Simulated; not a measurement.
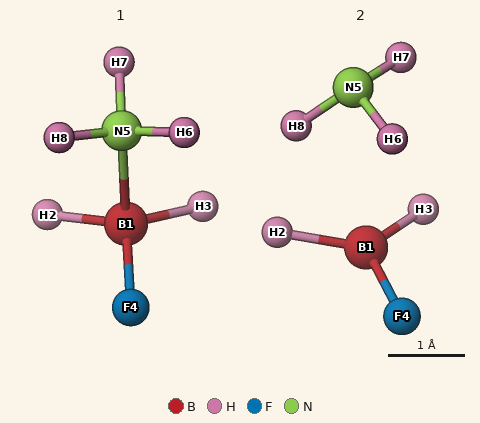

Two geometries of BNH5F, drawn at one scale. One is the start of a relaxation, the other its converged end. Style: ball-and-stick. Shown from a free direction.

Level of theory: RKS LDA/6-31G*. (no spin polarisation; force threshold 0.03 eV/Å; at most 50 steps)

Question: Which geometry has the lower energy?

Answer: Structure 1 is the relaxed one. The run was meant to prepare an end point of a later path (reaction) calculation, from a guessed geometry; whether the relaxed structure still is that end point isn't judged here. The atom that moves furthest after the best rigid fit is N5 (0.72 Å). By element the largest moves are N 0.72 Å, H 0.70 Å, F 0.48 Å, B 0.38 Å. Some distances before and after: B1–N5 2.736 → 1.641 Å, B1–F4 1.323 → 1.385 Å, B1–H2 1.201 → 1.230 Å, B1–H3 1.210 → 1.230 Å. New bonds form, among them: B1–N5 (2.74 → 1.64 Å). Bond angles that change, for instance: H2–B1–H3 123.9° → 114.7°, H2–B1–F4 117.8° → 115.1°. The energy falls by 116.6 kJ/mol in 16 accepted moves (20 points after the start). The largest force component goes from 0.79 to 0.0097 eV/Å. The line search rejected the trial steps at points 9, 13, 17, 19 of the run, counted from 0. The forces were under the threshold at step 16 (counted from 0), but the run went on from there. The run took 21 s on 1 thread of Arm Neoverse V1 (shared host), peak memory 0.12 GiB.
